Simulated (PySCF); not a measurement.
# C₅H₇F₃O: a tour of settings

Which settings matter for C₅H₇F₃O (`C[C@@H]1[C@@H](F)[C@@H]1OC(F)F`), and how do bad ones show?

Computed with PySCF 2.14.0, with density-fitted response routines of our own, on a single molecule, in the gas phase or a continuum. Atoms count from 0, in the outputs and in this text.

### 1 Starting geometry

16 atoms, charge 0, multiplicity 1; geometry from: GFN2-xTB.

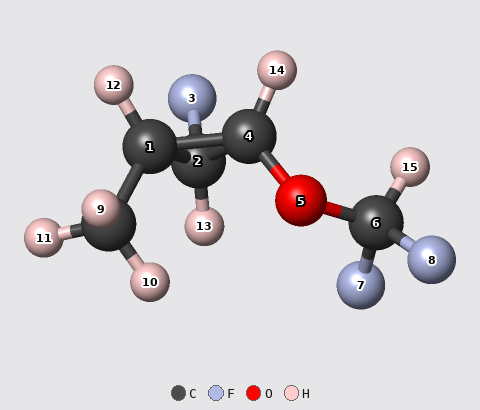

The starting geometry (carbon dark grey, fluorine light blue, oxygen red, hydrogen pink), atoms numbered; sticks join atoms by distance.

### 2 Nuclear shieldings: PBE0/pcSseg-1

Job settings and geometry (Å):

```
{"job": {"kind": "nmr", "xc": "PBE0", "basis": "pcSseg-1"}, "charge": 0, "multiplicity": 1}
C     -1.819494    -0.096400     1.003363
C     -1.279532     0.324254    -0.338313
C     -0.389818    -0.603857    -1.104406
F     -0.500488    -0.648892    -2.461351
C      0.182699     0.651672    -0.506330
O      1.015573     0.562707     0.622902
C      2.250551     0.070170     0.385523
F      2.251332    -1.292137     0.386635
F      3.056740     0.437408     1.387544
H     -2.074635     0.780625     1.592904
H     -1.076601    -0.671681     1.547667
H     -2.713327    -0.702270     0.873674
H     -1.951831     0.931091    -0.932542
H     -0.122246    -1.574002    -0.706189
H      0.463397     1.449786    -1.188185
H      2.700082     0.390471    -0.574308
```

Method: GIAO PBE0/pcSseg-1 NMR shielding, non-relativistic, gas phase.

The run is started by

```
$ OMP_NUM_THREADS=1 python probes_run.py task.json out
```

One launch serves the whole session: the jobs run in the order shown.

Output:

```text
coarse grid: 14120 points
cycle   1  E = -568.5855976329  dE =  1.495e+00  |g| = 9.374e-01  |ddm| = 3.488e+00
cycle   2  E = -568.4585463710  dE =  1.271e-01  |g| = 1.324e+00  |ddm| = 1.246e+00
cycle   3  E = -568.7326795976  dE = -2.741e-01  |g| = 5.501e-02  |ddm| = 7.492e-01
cycle   4  E = -568.7330822673  dE = -4.027e-04  |g| = 3.131e-02  |ddm| = 5.924e-02
cycle   5  E = -568.7332976283  dE = -2.154e-04  |g| = 7.594e-03  |ddm| = 3.079e-02
cycle   6  E = -568.7333068356  dE = -9.207e-06  |g| = 3.021e-03  |ddm| = 6.614e-03
final grid: 139664 points
cycle   7  E = -568.8155557487  dE = -4.717e-05  |g| = 1.252e-02  |ddm| = 3.195e-02
cycle   8  E = -568.8155259119  dE =  2.984e-05  |g| = 1.833e-02  |ddm| = 2.093e-02
cycle   9  E = -568.8155846899  dE = -5.878e-05  |g| = 1.036e-03  |ddm| = 1.221e-02
cycle  10  E = -568.8155848982  dE = -2.084e-07  |g| = 3.001e-04  |ddm| = 9.480e-04
cycle  11  E = -568.8155849125  dE = -1.422e-08  |g| = 1.211e-04  |ddm| = 2.822e-04
cycle  12  E = -568.8155849145  dE = -2.051e-09  |g| = 2.291e-05  |ddm| = 7.872e-05
cycle  13  E = -568.8155849146  dE = -8.140e-11  |g| = 7.626e-06  |ddm| = 2.068e-05
converged SCF energy = -568.8155849146

GIAO shielding tensors (ppm)
atom      isotropic    diamagn.    paramagn.     s11        s22        s33       span
  0 C      176.223     245.437     -69.214    164.984    174.575    189.111     24.127
  1 C      163.296     255.841     -92.544    138.453    150.706    200.729     62.276
  2 C      107.665     249.048    -141.383     55.670     79.439    187.887    132.217
  3 F      404.364     470.406     -66.042    375.688    400.733    436.672     60.985
  4 C      125.409     247.977    -122.568     87.416     97.503    191.309    103.893
  5 O      230.423     399.582    -169.159    178.577    229.823    282.869    104.292
  6 C       60.749     235.466    -174.717     40.832     65.463     75.952     35.120
  7 F      266.384     474.479    -208.094    184.151    256.454    358.548    174.398
  8 F      270.436     467.709    -197.273    181.064    291.375    338.868    157.803
  9 H       30.352      28.659       1.693     25.429     27.439     38.189     12.760
 10 H       30.753      30.149       0.603     25.173     30.886     36.199     11.026
 11 H       30.128      28.001       2.127     25.313     27.557     37.515     12.202
 12 H       30.169      31.487      -1.318     23.977     28.192     38.338     14.362
 13 H       27.133      31.413      -4.280     23.393     27.653     30.354      6.960
 14 H       27.904      31.282      -3.378     22.046     28.003     33.663     11.617
 15 H       25.146      26.852      -1.706     22.429     24.362     28.646      6.217
```

It took 57 s on 1 thread of Arm Neoverse N1, shared host; peak memory 0.83 GiB.

Shifts follow as δ = σ(reference) − σ, with reference shieldings (ppm) from runs at the same level and on the same kind of geometry: ¹H TMS 31.72, ¹³C TMS 186.9, ¹⁹F CFCl3 170.9, ¹⁷O H2O 336.1. The references are single molecules in the gas phase, so shifts against H2O, NH3, PH3, H3PO4 or CFCl3 are not on the usual liquid scales and can be off by tens of ppm. Atoms listed in one row are averaged.

```tsv
atoms	environment	σ (ppm)	δ (ppm)	δ scaled to CDCl3
C6	sp3 CH bonded to 2 F and O	60.7	126.2	121.2
C2	three-membered-ring carbon bearing a halogen	107.7	79.3	75.4
C4	three-membered-ring carbon	125.4	61.5	58.1
C1	three-membered-ring carbon	163.3	23.6	21.1
C0	methyl carbon	176.2	10.7	8.5
H15	hydrogen on an sp3 CH bonded to 2 F and O	25.15	6.57	6.30
H13	hydrogen on a three-membered-ring carbon bearing a halogen	27.13	4.58	4.43
H14	hydrogen on a three-membered-ring carbon	27.90	3.81	3.70
H12	hydrogen on a three-membered-ring carbon	30.17	1.55	1.56
H9, H10, H11	hydrogen on a methyl carbon	30.41	1.31	1.34
F7	fluorine of a CF2 group	266.4	-95.4	–
F8	fluorine of a CF2 group	270.4	-99.5	–
F3	fluorine on an sp3 carbon	404.4	-233.4	–
O5	ether oxygen	230.4	105.7	–
```

The scaled column applies a straight-line fit of computed shieldings to shifts measured in CDCl3; 19F shifts take a fit of their own (root-mean-square error 0.16 ppm for H, 1.9 ppm for C).

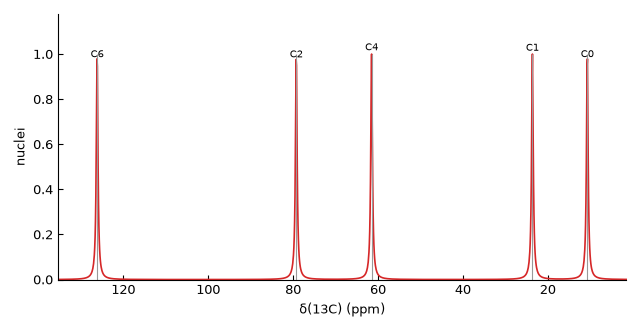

¹³C lines at the computed shifts, without couplings. Lines are broadened to a width of 0.46 ppm (Lorentzian).

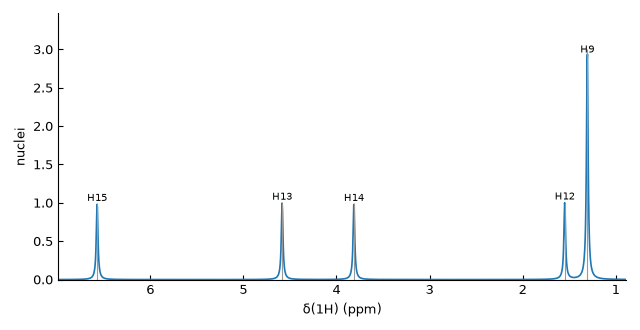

¹H lines at the computed shifts, without couplings. Lines are broadened to a width of 0.02 ppm (Lorentzian).

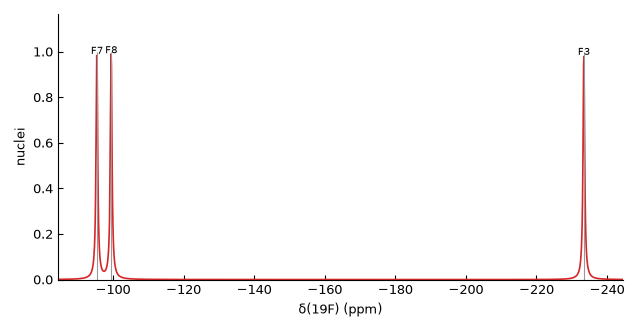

¹⁹F lines at the computed shifts, without couplings. Lines are broadened to a width of 0.55 ppm (Lorentzian).

The run also stored atomic charges by several schemes (e):

```tsv
atoms	Mulliken	IAO	Hirshfeld	ESP fit
C0	-0.17	-0.42	-0.11	-0.61
C1	-0.33	-0.14	-0.04	0.12
C2	0.25	0.14	0.03	0.04
F3	-0.31	-0.31	-0.11	-0.22
C4	0.04	0.02	0.02	-0.16
O5	-0.45	-0.36	-0.13	-0.26
C6	0.69	0.61	0.20	0.49
F7	-0.30	-0.32	-0.12	-0.23
F8	-0.27	-0.28	-0.10	-0.21
```

IAO charges:

C0 -0.42; C1 -0.14; C2 0.14; F3 -0.31; C4 0.02; O5 -0.36; C6 0.61; F7 -0.32; F8 -0.28; H9 0.15; H10 0.15; H11 0.15; H12 0.16; H13 0.16; H14 0.15; H15 0.13

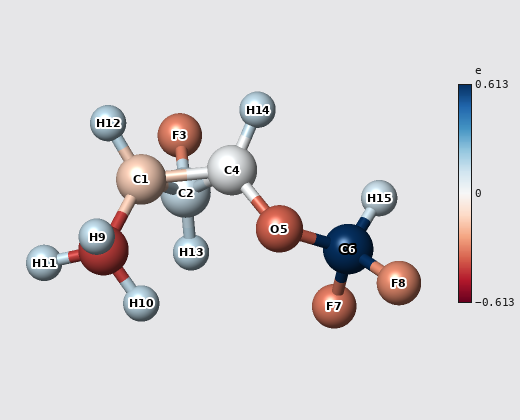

IAO charges, as colours on the atoms.

Mayer bond orders: C0–C1 1.03, C1–C2 0.92, C2–F3 0.91, C2–C4 0.93, C4–O5 0.88, O5–C6 1.04, C6–F7 0.96, C6–F8 1.02, C4–C1 0.92.

Ring of atoms C1, C2, C4: NICS(0) -36.0, NICS(1) -7.9, NICS(1)zz -17.3 ppm (means of both faces). The ring holds saturated atoms, so no π current runs round it: these values come from its σ bonds, any local π bonds and neighbouring rings, and say nothing of aromaticity.

In rings of three or four atoms NICS is ruled by the nearby σ bonds, so it says little on aromaticity.

The fields below are evaluated on a grid from the run's orbitals.

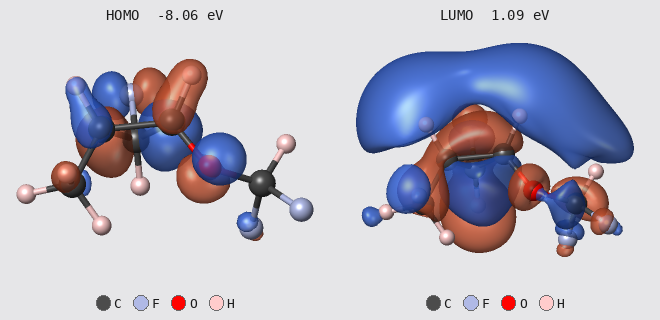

Frontier orbitals at PBE0/pcSseg-1; each surface holds 70 % of the orbital's density, blue and red mark the sign.

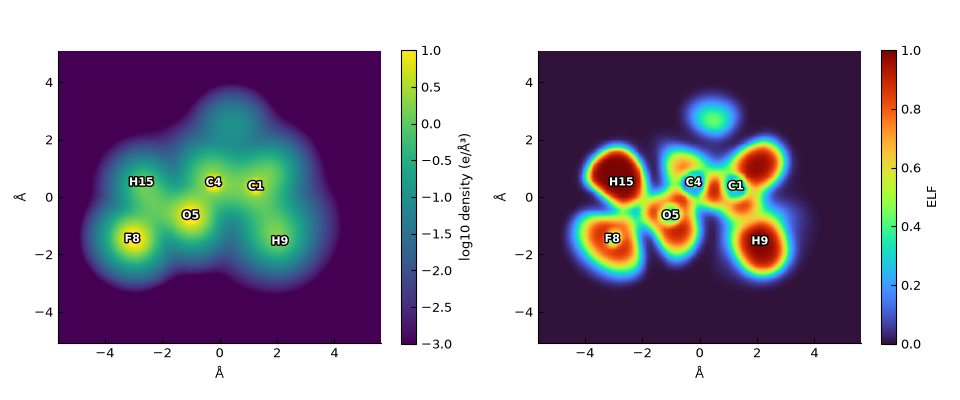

Density (left) and ELF (right) in a plane through or near 6 of the atoms.

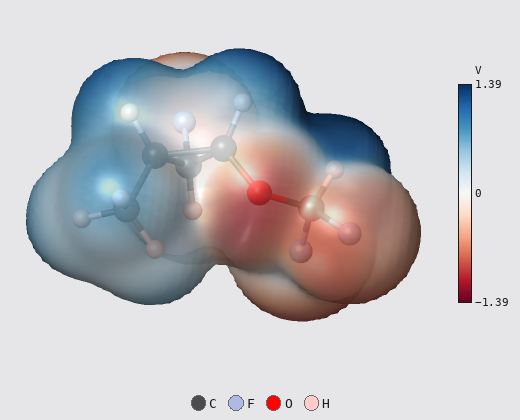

Electrostatic potential on the surface of density 0.002 e/bohr³; red is low, blue high. It runs from -0.91 V near O5 to 1.39 V near H15.

### 3 TDDFT and polarisability: PBE0/def2-SVPD

Settings changed since step 2:

```diff
@@ -1,2 +1,2 @@
-{"job": {"kind": "nmr", "xc": "PBE0", "basis": "pcSseg-1"}, "charge": 0, "multiplicity": 1}
+{"job": {"kind": "uv", "xc": "PBE0", "basis": "def2-SVPD", "nstates": 6, "ntriplets": 2}, "charge": 0, "multiplicity": 1}
 C     -1.819494    -0.096400     1.003363
```

Method: TDDFT PBE0/def2-SVPD, vertical, gas phase, core orbitals frozen in the response.

Output:

```text
coarse grid: 14120 points
cycle   1  E = -568.2604845198  dE =  1.422e+00  |g| = 8.770e-01  |ddm| = 6.189e+00
cycle   2  E = -568.1382811166  dE =  1.222e-01  |g| = 1.243e+00  |ddm| = 2.383e+00
cycle   3  E = -568.3979534768  dE = -2.597e-01  |g| = 5.627e-02  |ddm| = 1.415e+00
cycle   4  E = -568.3983776193  dE = -4.241e-04  |g| = 3.043e-02  |ddm| = 1.067e-01
cycle   5  E = -568.3985794488  dE = -2.018e-04  |g| = 7.646e-03  |ddm| = 5.546e-02
cycle   6  E = -568.3985892911  dE = -9.842e-06  |g| = 2.847e-03  |ddm| = 1.304e-02
final grid: 139664 points
cycle   7  E = -568.4807117228  dE = -4.331e-05  |g| = 1.176e-02  |ddm| = 1.369e-01
cycle   8  E = -568.4806844890  dE =  2.723e-05  |g| = 1.712e-02  |ddm| = 3.715e-02
cycle   9  E = -568.4807388608  dE = -5.437e-05  |g| = 1.060e-03  |ddm| = 2.124e-02
cycle  10  E = -568.4807390939  dE = -2.331e-07  |g| = 2.543e-04  |ddm| = 1.606e-03
cycle  11  E = -568.4807391041  dE = -1.013e-08  |g| = 1.123e-04  |ddm| = 4.856e-04
cycle  12  E = -568.4807391060  dE = -1.976e-09  |g| = 2.315e-05  |ddm| = 1.299e-04
cycle  13  E = -568.4807391061  dE = -8.890e-11  |g| = 8.059e-06  |ddm| = 5.299e-05
converged SCF energy = -568.4807391061

Static polarisability (au): isotropic 64.812, principal 57.911 64.196 72.329

Singlet excitations
state   eV       nm        f      main configurations
  1   7.3583    168.5   0.00276   H->L 0.92
  2   7.9670    155.6   0.00277   H-1->L 0.91
  3   8.0122    154.7   0.00128   H->L+1 0.83
  4   8.1575    152.0   0.01140   H->L+2 0.95
  5   8.3708    148.1   0.00578   H->L+3 0.88
  6   8.6817    142.8   0.01942   H-1->L+1 0.75, H-1->L+2 0.13

Triplet excitations (Tamm-Dancoff, eV): 7.0388 7.7050
```

Wall time 97 s (1 thread of Arm Neoverse N1, shared host); peak memory 0.97 GiB.

Frontier orbitals and where they lie:

```tsv
orbital	eV	atoms
HOMO−3	-10.80	C0 28 %, C1 20 %, H10 16 %
HOMO−2	-10.04	O5 45 %, C6 8 %, F7 7 %
HOMO−1	-8.80	C1 24 %, C4 23 %, C2 10 %
HOMO	-8.18	C2 25 %, O5 18 %, F3 16 %
LUMO	0.53	C4 13 %, H14 12 %, H12 11 %
LUMO+1	1.01	C2 17 %, H13 14 %, F3 12 %
LUMO+2	1.05	C0 17 %, H15 14 %, O5 9 %
```

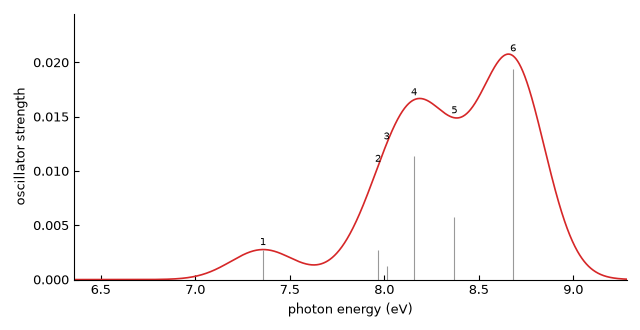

Absorption spectrum from the 6 singlet states computed; above the last one it falls off for lack of states. Lines are broadened to a width of 0.40 eV (Gaussian).

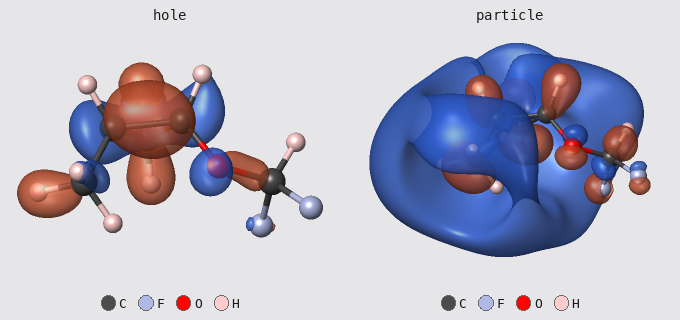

Leading natural transition orbitals of singlet state 6: the electron leaves the hole (left) for the particle orbital (right).

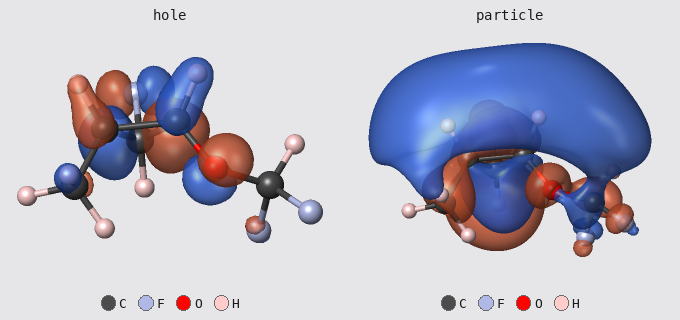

Leading natural transition orbitals of singlet state 1: the electron leaves the hole (left) for the particle orbital (right).

Ground-state properties from the same run:

```tsv
property	computed
dipole moment (D)	1.91
polarisability (Å³)	9.60
HOMO–LUMO gap (eV)	8.71
−ε(HOMO) (eV)	8.18
```

(Part 1 of 2 ends here.)
